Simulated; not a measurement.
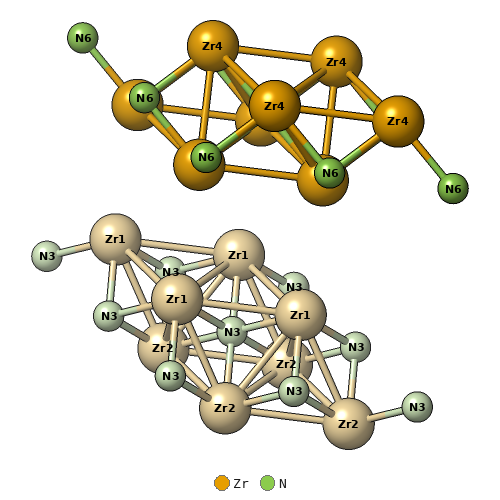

Two computed energy maps of cells of Zr₂N. The picture above is the structure of the first map (first grid point; the lower layer is drawn fainter).

Map 1

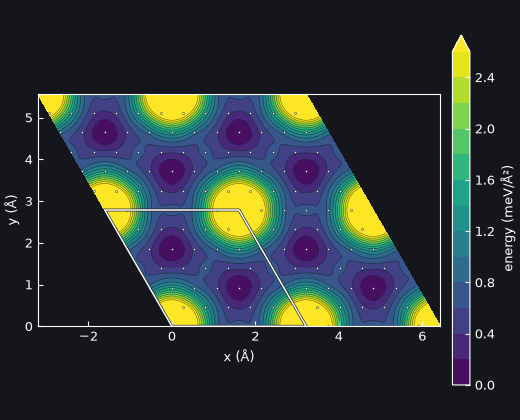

A bilayer of two Zr₂N sheets of the M2X type, the upper one turned by 180 degrees about the normal (6 atoms in the cell). 
- The upper layer of a bilayer is slid over the lower one; relaxed at each slide: nothing; the origin of the map has Zr5 above Zr1; the distance between the facing planes is held at 4.00 Å.
- Places are given modulo a cell vector. The map is drawn in real space over the plane of the slide.
- Grid: 6 × 6 points; 7 points were computed and 29 follow by symmetry.
- Energies: meV/Å², counted from the lowest grid point.
- At a held distance the lowest stacking need not be the one that binds best once the distance relaxes.
- Theory: DFT PBE+D3(BJ), scalar-relativistic, plane waves, PAW. Settings: cutoff 420 eV, k-mesh 12×12×1, gaussian smearing 0.1 eV, no spin polarisation.

In the figure: filled contours, dots at the grid points, the outline of one cell of the 2 × 2 shown, one colour for all values above the top of the scale. Between grid points the surface is interpolated.

Map 2

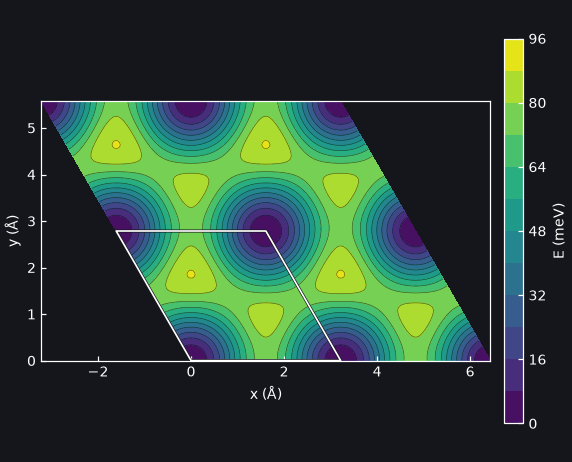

CO on a two-dimensional sheet of Zr₂N of the M2X type (12 atoms of substrate and one adsorbate in a 2 × 2 cell). 
- CO (O end down) is moved over the surface cell at a fixed height above a rigid substrate; the origin of the map has the adsorbate above Zr1; the height is held at 3.20 Å.
- Places are given modulo a cell vector. The map is drawn in real space over the plane of the surface.
- Grid: 6 × 6 points; 10 points were computed and 26 follow by symmetry.
- Places are given in fractions of the 1 × 1 surface cell.
- Energies: meV, counted from the lowest grid point.
- At a fixed height the lowest place need not be the adsorption site.
- This map comes from DFT PBE+D3(BJ), scalar-relativistic, plane waves, PAW. Settings: cutoff 420 eV, k-mesh 6×6×1, gaussian smearing 0.1 eV, no spin polarisation.

The picture shows filled contours, the outline of one cell of the 2 × 2 shown. Between grid points the surface is interpolated.

Summarise the maps one by one.

Map 1: The lowest grid point is at (2/6, 4/6) of the cell vectors; the map holds 2 wells of about this depth. The highest grid point, (0/6, 0/6) of the cell vectors, lies 4.36 meV/Å² above the lowest. On the interpolated surface the easiest way out of the lowest well to a well of about the same depth near (4/6, 2/6) of the cell vectors passes a barrier of about 0.61 meV/Å². Facing atoms of the upper layer at the lowest point: Zr above Zr of a deeper plane, the N behind them above Zr; at the highest: Zr above Zr, the N behind them above N.
Map 2: The lowest grid point is at the top site over a surface Zr atom, (0/6, 0/6) of the cell vectors. No other kind of well shows on this grid. The highest grid point, a threefold hollow over a third-layer Zr atom, (2/6, 4/6) of the cell vectors, lies 88 meV above the lowest. On the interpolated surface the easiest way out of the lowest well to its copy in the next cell or period passes a barrier of about 76 meV.

PAW datasets: the set soft_1.

Time and hardware: of two timed runs behind this (inputs of 6 to 14 atoms), the shorter took 7.3 min of wall time and the longer 13 min, on one thread of Arm Neoverse N1 or Arm Neoverse V2. Launch command: `dft run input.yaml --threads 1 --pin off --max-ram 3072MiB --backend cpu --events-out ev --progress --plain --runs-dir out`. The hosts were shared, and the program was a development build.
